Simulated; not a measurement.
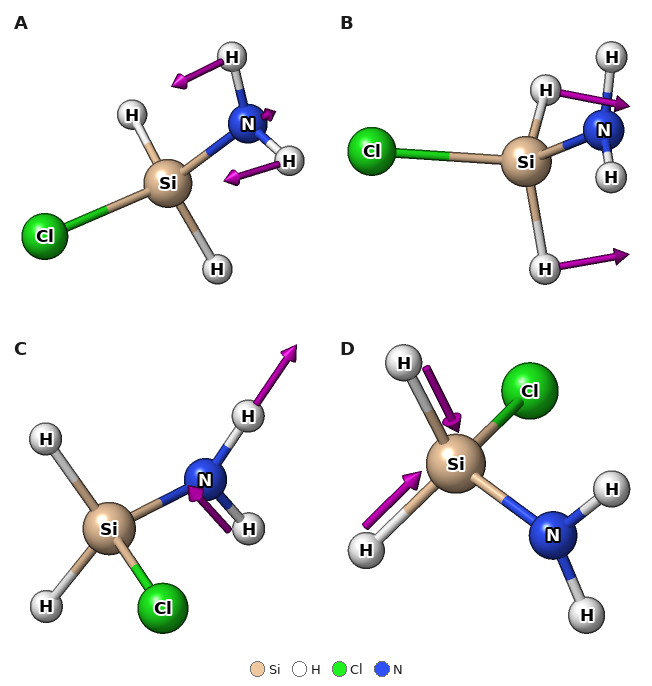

4 normal modes of one molecule or complex, as arrows. Harmonic vibrations computed with RKS PBE0-D4/def2-TZVP at a stationary point of the same level.

Question: Match the panels to the wavenumbers 430 cm⁻¹, 899 cm⁻¹, 2258 cm⁻¹, 3696 cm⁻¹.

Answer: A: 430 cm⁻¹
B: 899 cm⁻¹, Cl–Si–H bending
C: 3696 cm⁻¹, out-of-phase stretching of 2 N–H bonds
D: 2258 cm⁻¹, in-phase stretching of 2 Si–H bonds

Time and hardware: the PBE0-D4/def2-TZVP vibrational analysis behind this (7 atoms in its input) took 20 s (wall time) on 8 threads of Arm Neoverse V1. The host was shared, so the time is rough. The program was a development build.
